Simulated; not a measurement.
# Calculations on AlNH4OCl2

## 1. Relaxation

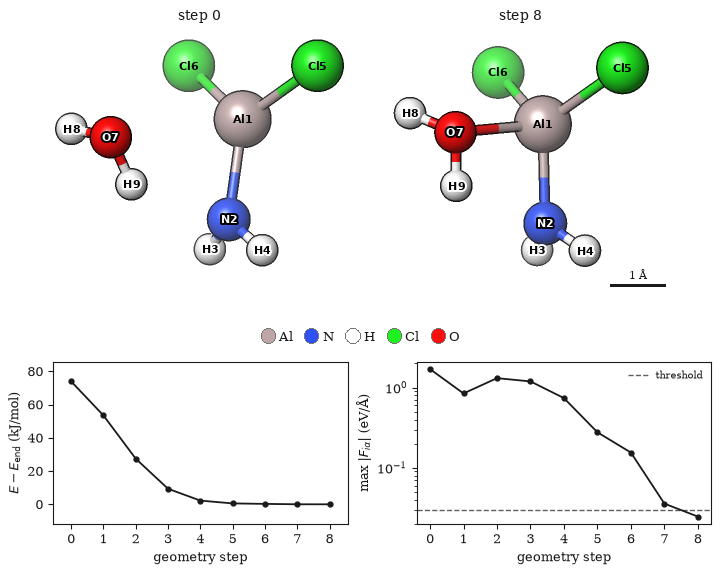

First and last geometry of a relaxation of AlNH4OCl2, with the history of the run. A ball-and-stick model, seen at a tilt.

The run was meant to prepare an end point of a later path (reaction) calculation, from a guessed geometry; whether the relaxed structure still is that end point isn't judged here.

All numbers below come from RKS B3LYP/def2-SVP. Set-up: no spin polarisation; force threshold 0.03 eV/Å; at most 50 steps.

Q: Did the run converge, and what did it change?

A: It converged. O7 moves most after the best rigid fit: 0.53 Å. By element the largest moves are O 0.53 Å, Al 0.46 Å, H 0.43 Å, Cl 0.32 Å, N 0.12 Å. Near-neighbour distances that change, for instance: Al1–O7 2.962 → 1.978 Å, Al1–H9 2.737 → 2.201 Å, Al1–N2 1.867 → 1.824 Å, Al1–Cl6 2.101 → 2.134 Å. New bonds form, among them: Al1–O7 (2.96 → 1.98 Å). Among the angles between lasting bonds that change: H8–O7–H9 103.4° → 109.1°, Cl5–Al1–Cl6 122.0° → 118.5°, H3–N2–H4 110.3° → 107.6°. After 8 geometry steps the energy has fallen by 73.9 kJ/mol. The largest force component goes from 1.7 to 0.025 eV/Å. The run took 26 s on 2 threads of Arm Neoverse V2 (shared host), peak memory 0.22 GiB.

```
step  E − E(0), kJ/mol  largest force component, eV/Å
   0              0.00                         1.7014
   1            -20.46                         0.8460
   2            -46.49                         1.3125
   3            -64.59                         1.1953
   4            -71.71                         0.7398
   5            -73.41                         0.2771
   6            -73.69                         0.1547
   7            -73.93                         0.0357
   8            -73.95                         0.0246
```

Limits of the set-up: the start holds two separate molecules, 2.3 Å apart at their closest, whose relative position is a soft coordinate and is computed without a dispersion correction.

## 2. Relaxation

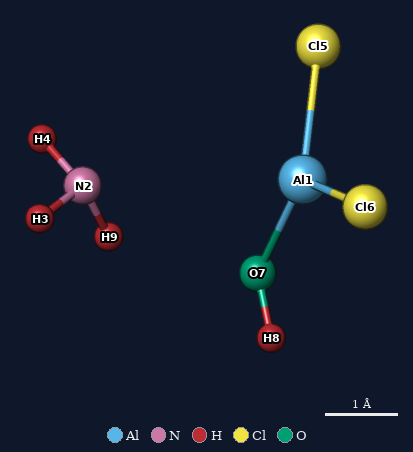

Starting structure of AlNH4OCl2. The picture is a ball-and-stick view, seen face on.

The run was meant to prepare an end point of a later path (reaction) calculation, from a guessed geometry; whether the relaxed structure still is that end point isn't judged here.

Method: RKS B3LYP/def2-SVP.

Input file:
```yaml
crystal:
  periodic: [false, false, false]
  atoms:
    - { symbol: Al, position_ang: [-0.24339, 0.500755, -0.559209] }
    - { symbol: "N", position_ang: [-0.068514, 0.038061, 2.499283] }
    - { symbol: H, position_ang: [-0.785018, -0.253744, 3.16222] }
    - { symbol: H, position_ang: [0.840195, -0.038303, 2.95719] }
    - { symbol: Cl, position_ang: [1.732129, 0.033898, -1.075623] }
    - { symbol: Cl, position_ang: [-1.848612, -0.574992, -1.381589] }
    - { symbol: O, position_ang: [-0.530189, 2.002089, 0.29409] }
    - { symbol: H, position_ang: [-1.402216, 2.410989, 0.258133] }
    - { symbol: H, position_ang: [-0.223884, 1.040048, 2.266406] }
basis:
  gaussian: { orbitals: def2-SVP }
hamiltonian:
  xc: b3lyp
relax:
  f_tol: 0.03
  max_steps: 50
output:
  orbitals: {}
```

Launched with:
```bash
dft run input.yaml --threads 2 --pin off --max-ram 3072MiB --backend cpu --events-out ev --progress --plain --runs-dir out
```

**What does the optimiser find from here?**

The atom that moves furthest after the best rigid fit is Cl6 (0.94 Å). Largest moves by element: Cl 0.94 Å, H 0.84 Å, Al 0.69 Å, N 0.43 Å, O 0.31 Å. Some distances before and after: Al1–N2 3.098 → 2.013 Å, Al1–Cl5 2.095 → 2.140 Å, Al1–Cl6 2.100 → 2.140 Å, Al1–O7 1.751 → 1.720 Å. New bonds form, among them: Al1–N2 (3.10 → 2.01 Å). Among the angles between lasting bonds that change: Cl5–Al1–Cl6 120.7° → 114.8°, Al1–O7–H8 119.6° → 124.7°, Cl6–Al1–O7 120.3° → 118.3°. Among other motions, groups turn about Al1–O7 by about 75°. The energy falls by 1.241 eV in 10 geometry steps. The largest force component goes from 1.1 to 0.0043 eV/Å. Cost: 31 s on 2 threads of Arm Neoverse V2, on a shared host, peak memory 0.22 GiB.

The structure at the end:

```xyz
9

Al   -0.3015    0.5432    0.1251
N    -0.1053    0.1297    2.0859
H    -0.7615   -0.5935    2.3917
H     0.8439   -0.1716    2.3207
Cl    1.6700    0.1620   -0.6140
Cl   -1.7816   -0.8728   -0.4927
O    -0.7832    2.1779    0.3579
H    -0.9999    2.7899   -0.3504
H    -0.3104    0.9939    2.5968
```

The end point in the same view:

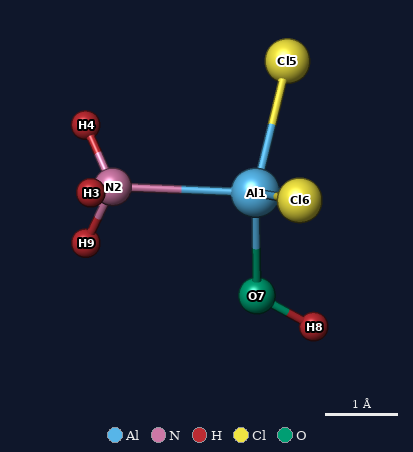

Limits of the set-up: the start holds two separate molecules, 2.2 Å apart at their closest, whose relative position is a soft coordinate and is computed without a dispersion correction.

## 3. Path

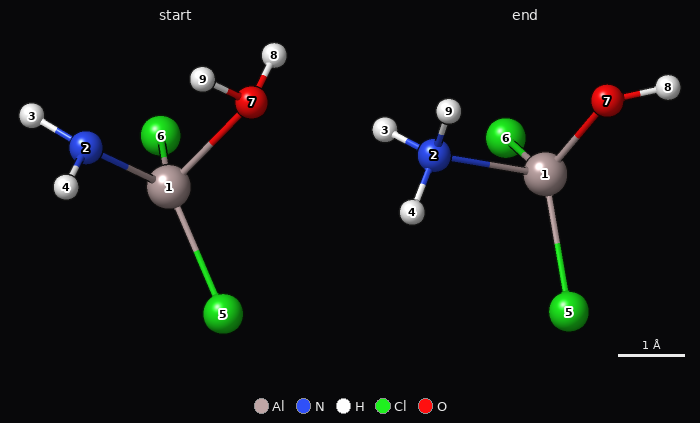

The two relaxed end points of a path for AlNH4OCl2. Style: ball-and-stick. Shown at a tilt.

Theory: RKS B3LYP/def2-SVP.

Run with 7 movable images; climbing image; force threshold 0.03 eV/Å; iteration limit 55.

Start:
```xyz
9

Al   -0.0620    0.1695    0.2743
N    -0.0308   -0.0682    2.0826
H    -0.7118   -0.6889    2.5180
H     0.8588   -0.2029    2.5612
Cl    1.7728    0.1826   -0.7865
Cl   -1.8155   -0.5149   -0.7313
O    -0.5388    2.0587    0.6155
H    -1.4037    2.3681    0.3023
H    -0.5986    1.8549    1.5849
```

End:
```xyz
9

Al   -0.3022    0.5478    0.1249
N    -0.0907    0.1275    2.0827
H    -0.7258   -0.6157    2.3851
H     0.8671   -0.1485    2.3138
Cl    1.6776    0.2267   -0.6202
Cl   -1.7433   -0.9052   -0.4992
O    -0.8291    2.1668    0.3691
H    -1.0643    2.7771   -0.3349
H    -0.3189    0.9824    2.5995
```

Question: What barrier does the band find between them, and by what path?

Answer: The energy climbs by 0.08 eV to image 2 and then falls by 1.06 eV, so the end point sits at −0.98 eV. A hydrogen atom shifts from one atom to another. Breaking: O7–H9 (0.99 → 1.13 at the top → 2.58 Å). Forming: N2–H9 (2.07 → 1.47 at the top → 1.02 Å). The band converged in 12 iterations. The largest component of the band force went from 5.3 to 0.022 eV/Å. The climbing image converged on the top of the path. Its vibrational analysis gives one imaginary mode (768i cm⁻¹), as a transition state must have.

Energies of the converged images:

| image | path (Å) | E (eV) |
| --- | --- | --- |
| 0 | 0.00 | 0.000 |
| 1 | 0.32 | 0.018 |
| 2 | 0.63 | 0.077 |
| 3 | 0.93 | -0.229 |
| 4 | 1.23 | -0.653 |
| 5 | 1.53 | -0.821 |
| 6 | 1.84 | -0.915 |
| 7 | 2.14 | -0.968 |
| 8 | 2.44 | -0.984 |

The geometry at the top of the path:

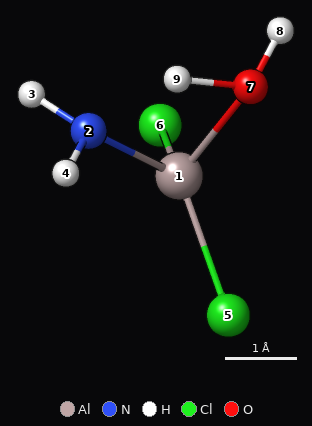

The run took 3.6 min on 2 threads of Arm Neoverse V2, on a shared host, peak memory 0.23 GiB.
